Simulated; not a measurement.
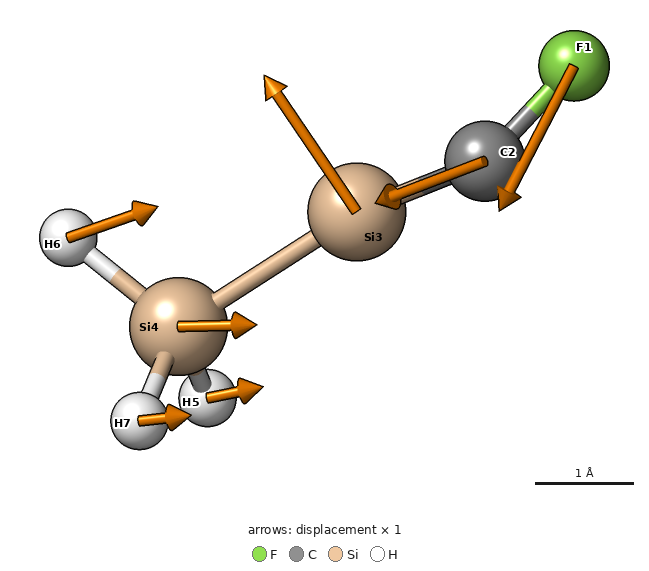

This is a relaxation of CH3FSi2. The starting structure is drawn; orange arrows show the displacements, at their true length. The two geometries are superimposed by the best rigid fit.

A ball-and-stick model, seen from a free direction.

The calculation used RKS PBE0-D4/def2-TZVP. Set-up: force threshold 0.005 eV/Å; at most 200 steps.

### Describe the change and its energy.

The largest moves after the best rigid fit, 1.71 Å, are those of F1 and Si3. By element the largest moves are Si 1.71 Å, F 1.70 Å, C 1.48 Å, H 1.06 Å. Near-neighbour distances that change, for instance: C2–Si4 3.948 → 1.802 Å, Si3–H6 3.120 → 1.799 Å, Si3–Si4 2.282 → 2.592 Å, Si4–H6 1.473 → 1.592 Å. New bonds form, among them: C2–Si4 (3.95 → 1.80 Å). Among the angles between lasting bonds that change: C2–Si3–Si4 160.3° → 44.0°, Si3–Si4–H6 110.5° → 43.2°, Si3–Si4–H7 109.9° → 122.7°. Over 32 accepted moves (37 points after the start) the energy falls by 2.330 eV. Largest force component: 2.3 eV/Å at the start, 0.00085 eV/Å at the end. The line search rejected the trial steps at points 16, 19, 26, 31, 33 of the run, counted from 0. The run took 46 s on 2 threads of AMD EPYC 9R45 96-Core, on a shared host.
